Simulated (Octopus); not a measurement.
# NO2 (nitrogen dioxide): a chain of runs

We compute energy and gradient (doublet NO2, UPZ81 LDA), then energy and gradient (quartet NO2, UPZ81 LDA), then energy and forces (doublet NO2, UPZ81 LDA), then energy and forces (quartet NO2, UPZ81 LDA) of NO2. The setting varied is the grid spacing. 

Program for the calculation: Octopus 16.4.

6 further runs of the same task are left out: 6 set aside as unsound or not needed.

## (1) The molecule

NO2 has 3 atoms, charge 0, and is taken as a doublet. SMILES: `[O]N=O`. The coordinates come from a PBE0-D4/def2-TZVP relaxation.

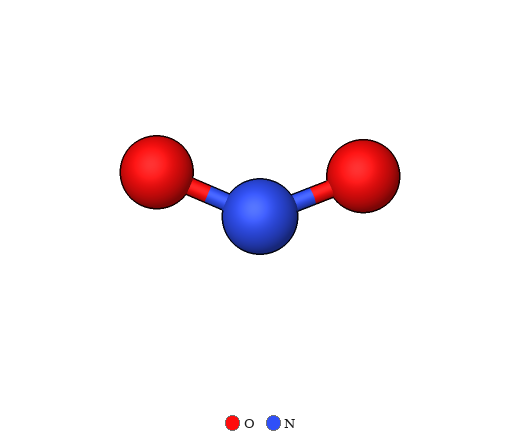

The structure, seen from a chosen angle (oxygen red, nitrogen blue).

## (2) Energy and forces at UPZ81 LDA (scalar, in the pseudopotentials, sg15 potentials, box margin 4.99998 angstrom, extra states 0, grid spacing 0.195002 angstrom, mix field default) (run 1)

Command:

```
OMP_NUM_THREADS=1 octopus > gs.log
```

Output:

```text
Version                : 16.4
************************** Calculation Mode **************************
Input: [CalculationMode = gs]
Input: [SpinComponents = polarized]
******************************* Space ********************************
Octopus will run in 3 dimension(s).
Octopus will treat the system as periodic in 0 dimension(s).
Input: [AllElectronType = no]
Input: [PseudopotentialSet = sg15]
Reading Coordinates from Coordinates block
****************************** Species *******************************
  Species 'O'
    type             : pseudopotential
    file format      : UPF2
    valence charge   : 6.0
    atomic number    :   8
    form on file     : kleinman-bylander
    lmax             : 1
    llocal           : -1
    projectors per l : 2
    total projectors : 4
    application form : kleinman-bylander
    orbitals         :  0
    bound orbitals   :  0
  Species 'N'
    type             : pseudopotential
    file format      : UPF2
    valence charge   : 5.0
    atomic number    :   7
    form on file     : kleinman-bylander
    lmax             : 1
    llocal           : -1
    projectors per l : 2
    total projectors : 4
    application form : kleinman-bylander
    orbitals         :  0
    bound orbitals   :  0
***************************** Symmetries *****************************
Symmetry elements : (C2) 2*(sigma)
Symmetry group    : C2v
Input: [CurvMethod = curv_affine]
Input: [DerivativesStencil = stencil_star]
Input: [SmearingFunction = semiconducting]
Input: [SymmetrizeDensity = no]
******************************* States *******************************
Total electronic charge  =       17.000
Number of states         =        9
States block-size        =        4
************************** Parallelization ***************************
Info: Octopus will run in *serial*
******************************** Grid ********************************
Simulation Box:
  Type = minimum
  Radius  [A] =   5.000
Main mesh:
  Spacing [A] = ( 0.195, 0.195, 0.195)    volume/point [A^3] =      0.00742
  # inner mesh =      95154
  # total mesh =     134497
  Grid Cutoff [eV] =   988.884100    Grid Cutoff [Ry] =    72.681647
Input: [StatesPack = yes]
** Warning:
**   The XCFunctional that you selected does not match the one used
**   to generate the pseudopotentials.
Input: [StatesOrthogonalization = cholesky_serial]
**************************** Theory Level ****************************
Input: [TheoryLevel = kohn_sham]
Exchange-correlation:
  Exchange
    Slater exchange (LDA)
  Correlation
    Perdew & Zunger (Modified) (LDA)
****************************** Hartree *******************************
Input: [DressedOrbitals = no]
The chosen Poisson solver is 'interpolating scaling functions'
Input: [FilterPotentials = filter_TS]
Info: Pseudopotential for O
  Radii for localized parts:
    local part     =  1.1 A
    non-local part =  1.1 A
    orbitals       =  0.0 A
Info: Pseudopotential for N
  Radii for localized parts:
    local part     =  1.1 A
    non-local part =  1.2 A
    orbitals       =  0.0 A
Input: [RelativisticCorrection = non_relativistic]
Input: [DFTULevel = dft_u_none]
Input: [MagneticConstrain = 0]
****************** Approximate memory requirements *******************
Mesh
  global  :       1.0 MiB
  local   :       4.1 MiB
  total   :       5.1 MiB
States
  real    :      18.5 MiB (par_kpoints + par_states + par_domains)
  complex :      36.9 MiB (par_kpoints + par_states + par_domains)
Info: Generating external potential
      done.
Input: [InteractionTiming = timing_exact]
Info: Octopus initialization completed.
Info: Starting calculation mode.
Info: Allocating ground state wave-functions
      Block       1 contains       4 states:       1 -       4
      Block       2 contains       4 states:       5 -       8
      Block       3 contains       1 states:       9 -       9
Info: Ground-state allocation done.
Info: Could not find 'restart/gs' directory for restart.
Info: No restart information will be read.
** Warning:
**   Unable to read wavefunctions.
**   Starting from scratch!
**************************** Eigensolver *****************************
Input: [Eigensolver = cg]
Input: [Preconditioner = pre_filter]
Input: [PreconditionerFilterFactor = 0.5000]
Input: [SubspaceDiagonalization = standard]
Input: [MixField = potential] (what to mix during SCF cycles)
Input: [MixingScheme = broyden]
Info: Mixing uses    4 steps and restarts after   20 steps.
Input: [LCAOStart = lcao_states]
Input: [LCAOScaleFactor = 1.000]
Input: [LCAOMaximumOrbitalRadius = 10.58 A]
** Warning:
**   The are no atomic orbitals available, cannot do LCAO.
Input: [GuessMagnetDensity = ferromagnetic]
Info: Unnormalized total charge =     16.996223
Info: Renormalized total charge =     17.000000
Total Magnetic Moment:
 mz =   0.000000
Local Magnetic Moments (sphere radius [A] =   0.591):
 Ion                    mz
   1         O       0.000000
   2         N       0.000000
   3         O       0.000000
Info: Setting up Hamiltonian.
Orthogonalizing wavefunctions.
Info: Ground-state restart information will be written to 'restart/gs'.
Info: SCF using real wavefunctions.
Info: Starting SCF iteration.
*********************** SCF CYCLE ITER #    1 ************************
 etot  =  1.41471823E+03 abs_ev   =  1.20E+04 rel_ev   =  1.33E+01
 ediff =        5.20E+01 abs_dens =  3.05E+01 rel_dens =  1.80E+00
Converged eigenvectors: 0
#  State  Spin  Eigenvalue [eV]  Occupation    Error
      1    up        4.883276    1.000000   ( 1.6E+00)
      1    dn        5.069934    1.000000   ( 1.6E+00)
      2    up       49.902416    1.000000   ( 3.1E+00)
      2    dn       53.061518    1.000000   ( 3.0E+00)
      3    dn       56.564293    1.000000   ( 3.1E+00)
      3    up       57.400518    1.000000   ( 3.2E+00)
      4    dn       58.862041    1.000000   ( 3.1E+00)
      4    up       59.927416    1.000000   ( 3.1E+00)
      5    up       60.311813    1.000000   ( 3.1E+00)
      5    dn       60.573094    1.000000   ( 3.1E+00)
      6    up       61.140998    1.000000   ( 3.1E+00)
      7    up       61.313021    1.000000   ( 3.1E+00)
      6    dn       61.548512    1.000000   ( 3.2E+00)
      7    dn       62.631079    1.000000   ( 3.1E+00)
      8    up       63.061377    1.000000   ( 3.1E+00)
      8    dn       63.511201    1.000000   ( 3.1E+00)
      9    dn       64.703909    1.000000   ( 3.1E+00)
      9    up       65.628401    0.000000   ( 3.1E+00)
                                                                    ^
Total Magnetic Moment:
 mz =  -1.000000
Local Magnetic Moments (sphere radius [A] =   0.591):
 Ion                    mz
   1         O       0.004074
   2         N       0.026558
   3         O       0.022055
*********************** SCF CYCLE ITER #    2 ************************
 etot  = -2.08693737E+03 abs_ev   =  1.91E+03 rel_ev   =  1.90E+00
 ediff =        1.29E+02 abs_dens =  3.15E+01 rel_dens =  1.85E+00
Converged eigenvectors: 0
#  State  Spin  Eigenvalue [eV]  Occupation    Error
      1    up      -81.385849    1.000000   ( 3.4E-01)
      1    dn      -80.248253    1.000000   ( 3.3E-01)
      2    up      -77.593721    1.000000   ( 5.5E-01)
      2    dn      -76.418008    1.000000   ( 5.0E-01)
      3    dn      -57.077538    1.000000   ( 4.8E-01)
      3    up      -56.659563    1.000000   ( 5.2E-01)
      4    dn      -56.312176    1.000000   ( 4.5E-01)
      4    up      -56.256756    1.000000   ( 4.6E-01)
      5    up      -55.435358    1.000000   ( 4.8E-01)
      5    dn      -55.378983    1.000000   ( 5.3E-01)
      6    up      -54.104908    1.000000   ( 5.0E-01)
      6    dn      -54.033839    1.000000   ( 4.9E-01)
      7    up      -52.050892    1.000000   ( 5.0E-01)
      8    up      -50.886355    1.000000   ( 4.7E-01)
      7    dn      -49.196204    1.000000   ( 5.0E-01)
      8    dn      -47.405674    1.000000   ( 5.7E-01)
      9    up      -47.084546    1.000000   ( 5.3E-01)
      9    dn      -44.806509    0.000000   ( 5.7E-01)
                                                                 ^
Total Magnetic Moment:
 mz =   1.000000
Local Magnetic Moments (sphere radius [A] =   0.591):
 Ion                    mz
   1         O       0.400123
   2         N      -0.044911
   3         O       0.354910
[eigenvalue tables of the cycles between left out]
*********************** SCF CYCLE ITER #    3 ************************
 etot  = -1.84630350E+03 abs_ev   =  1.95E+02 rel_ev   =  2.40E-01
 ediff =        8.84E+00 abs_dens =  3.10E+00 rel_dens =  1.82E-01
*********************** SCF CYCLE ITER #    4 ************************
 etot  = -1.73365405E+03 abs_ev   =  8.42E+01 rel_ev   =  1.16E-01
 ediff =        4.14E+00 abs_dens =  1.06E+00 rel_dens =  6.23E-02
*********************** SCF CYCLE ITER #    5 ************************
 etot  = -1.57194650E+03 abs_ev   =  1.23E+02 rel_ev   =  2.03E-01
 ediff =        5.94E+00 abs_dens =  9.14E-01 rel_dens =  5.38E-02
*********************** SCF CYCLE ITER #    6 ************************
 etot  = -1.44584337E+03 abs_ev   =  9.49E+01 rel_ev   =  1.86E-01
 ediff =        4.63E+00 abs_dens =  6.61E-01 rel_dens =  3.89E-02
*********************** SCF CYCLE ITER #    7 ************************
 etot  = -1.09328774E+03 abs_ev   =  2.51E+02 rel_ev   =  9.69E-01
 ediff =        1.30E+01 abs_dens =  2.05E+00 rel_dens =  1.21E-01
*********************** SCF CYCLE ITER #    8 ************************
 etot  = -1.12276634E+03 abs_ev   =  2.22E+01 rel_ev   =  7.89E-02
 ediff =        1.08E+00 abs_dens =  3.96E-01 rel_dens =  2.33E-02
*********************** SCF CYCLE ITER #    9 ************************
 etot  = -1.13075579E+03 abs_ev   =  4.66E+00 rel_ev   =  1.63E-02
 ediff =        2.94E-01 abs_dens =  1.19E-01 rel_dens =  6.98E-03
*********************** SCF CYCLE ITER #   10 ************************
 etot  = -1.13209279E+03 abs_ev   =  5.57E-02 rel_ev   =  1.94E-04
 ediff =        4.91E-02 abs_dens =  4.46E-02 rel_dens =  2.62E-03
*********************** SCF CYCLE ITER #   11 ************************
 etot  = -1.13427107E+03 abs_ev   =  8.52E-01 rel_ev   =  2.99E-03
 ediff =        8.01E-02 abs_dens =  8.23E-02 rel_dens =  4.84E-03
*********************** SCF CYCLE ITER #   12 ************************
 etot  = -1.13452718E+03 abs_ev   =  4.51E-01 rel_ev   =  1.58E-03
 ediff =        9.41E-03 abs_dens =  3.61E-02 rel_dens =  2.13E-03
*********************** SCF CYCLE ITER #   13 ************************
 etot  = -1.13491024E+03 abs_ev   =  6.57E-03 rel_ev   =  2.31E-05
 ediff =        1.41E-02 abs_dens =  1.05E-02 rel_dens =  6.18E-04
*********************** SCF CYCLE ITER #   14 ************************
 etot  = -1.13475033E+03 abs_ev   =  5.91E-02 rel_ev   =  2.08E-04
 ediff =        5.88E-03 abs_dens =  7.35E-03 rel_dens =  4.33E-04
*********************** SCF CYCLE ITER #   15 ************************
 etot  = -1.13465998E+03 abs_ev   =  6.20E-02 rel_ev   =  2.18E-04
 ediff =        3.32E-03 abs_dens =  2.55E-03 rel_dens =  1.50E-04
*********************** SCF CYCLE ITER #   16 ************************
 etot  = -1.13454809E+03 abs_ev   =  5.79E-02 rel_ev   =  2.03E-04
 ediff =        4.11E-03 abs_dens =  2.28E-03 rel_dens =  1.34E-04
*********************** SCF CYCLE ITER #   17 ************************
 etot  = -1.13454985E+03 abs_ev   =  4.43E-03 rel_ev   =  1.56E-05
 ediff =        6.44E-05 abs_dens =  9.75E-04 rel_dens =  5.73E-05
*********************** SCF CYCLE ITER #   18 ************************
 etot  = -1.13454611E+03 abs_ev   =  5.07E-03 rel_ev   =  1.78E-05
 ediff =        1.37E-04 abs_dens =  3.97E-04 rel_dens =  2.33E-05
*********************** SCF CYCLE ITER #   19 ************************
 etot  = -1.13454621E+03 abs_ev   =  2.53E-04 rel_ev   =  8.89E-07
 ediff =        3.76E-06 abs_dens =  1.96E-04 rel_dens =  1.15E-05
*********************** SCF CYCLE ITER #   20 ************************
 etot  = -1.13454786E+03 abs_ev   =  1.04E-03 rel_ev   =  3.66E-06
 ediff =        6.05E-05 abs_dens =  6.41E-05 rel_dens =  3.77E-06
*********************** SCF CYCLE ITER #   21 ************************
 etot  = -1.13454896E+03 abs_ev   =  9.19E-04 rel_ev   =  3.23E-06
 ediff =        4.06E-05 abs_dens =  4.08E-05 rel_dens =  2.40E-06
*********************** SCF CYCLE ITER #   22 ************************
 etot  = -1.13454888E+03 abs_ev   =  5.50E-05 rel_ev   =  1.93E-07
 ediff =        2.82E-06 abs_dens =  1.67E-05 rel_dens =  9.85E-07
Converged eigenvectors: 0
#  State  Spin  Eigenvalue [eV]  Occupation    Error
      1    up      -32.934349    1.000000   ( 2.1E-06)
      1    dn      -32.517910    1.000000   ( 2.5E-06)
      2    up      -29.107652    1.000000   ( 2.9E-07)
      2    dn      -28.629994    1.000000   ( 1.5E-06)
      3    up      -16.547395    1.000000   ( 3.3E-07)
      3    dn      -15.972007    1.000000   ( 7.4E-07)
      4    up      -14.668028    1.000000   ( 2.9E-07)
      5    up      -14.472814    1.000000   ( 3.5E-07)
      4    dn      -14.335899    1.000000   ( 3.6E-07)
      6    up      -14.322969    1.000000   ( 1.8E-06)
      5    dn      -13.881938    1.000000   ( 1.7E-06)
      6    dn      -13.701364    1.000000   ( 4.1E-07)
      7    up       -9.712245    1.000000   ( 3.3E-07)
      7    dn       -9.445298    1.000000   ( 4.0E-07)
      8    up       -9.306684    1.000000   ( 1.2E-06)
      8    dn       -8.723324    1.000000   ( 3.7E-07)
      9    up       -6.424673    1.000000   ( 3.2E-07)
      9    dn       -5.262509    0.000000   ( 5.8E-07)
                                                                  ^
Total Magnetic Moment:
 mz =   1.000000
Local Magnetic Moments (sphere radius [A] =   0.591):
 Ion                    mz
   1         O       0.177593
   2         N       0.199133
   3         O       0.180396
*********************** SCF CYCLE ITER #   23 ************************
 etot  = -1.13454889E+03 abs_ev   =  5.54E-05 rel_ev   =  1.94E-07
 ediff =        3.72E-07 abs_dens =  6.87E-06 rel_dens =  4.04E-07
Converged eigenvectors: 0
#  State  Spin  Eigenvalue [eV]  Occupation    Error
      1    up      -32.934351    1.000000   ( 8.8E-07)
      1    dn      -32.517914    1.000000   ( 9.7E-07)
      2    up      -29.107654    1.000000   ( 2.3E-07)
      2    dn      -28.629998    1.000000   ( 5.6E-07)
      3    up      -16.547398    1.000000   ( 2.5E-07)
      3    dn      -15.972011    1.000000   ( 3.2E-07)
      4    up      -14.668033    1.000000   ( 1.7E-07)
      5    up      -14.472815    1.000000   ( 2.0E-07)
      4    dn      -14.335902    1.000000   ( 1.5E-07)
      6    up      -14.322973    1.000000   ( 9.5E-07)
      5    dn      -13.881942    1.000000   ( 6.2E-07)
      6    dn      -13.701370    1.000000   ( 1.4E-07)
      7    up       -9.712249    1.000000   ( 1.5E-07)
      7    dn       -9.445301    1.000000   ( 2.1E-07)
      8    up       -9.306685    1.000000   ( 5.3E-07)
      8    dn       -8.723330    1.000000   ( 1.1E-07)
      9    up       -6.424674    1.000000   ( 2.1E-07)
      9    dn       -5.262515    0.000000   ( 1.5E-07)
                                                                  ^
Total Magnetic Moment:
 mz =   1.000000
Local Magnetic Moments (sphere radius [A] =   0.591):
 Ion                    mz
   1         O       0.177593
   2         N       0.199133
   3         O       0.180395
Info: SCF converged in   23 iterations
** Warning:
**   Some of the states are not fully converged!
Info: Number of matrix-vector products:       5663
Octopus emitted 4 warnings.
```

It took 25 s on 1 thread of Arm Neoverse V2, shared host; peak memory 0.12 GiB.

[end of part 1 of 3]
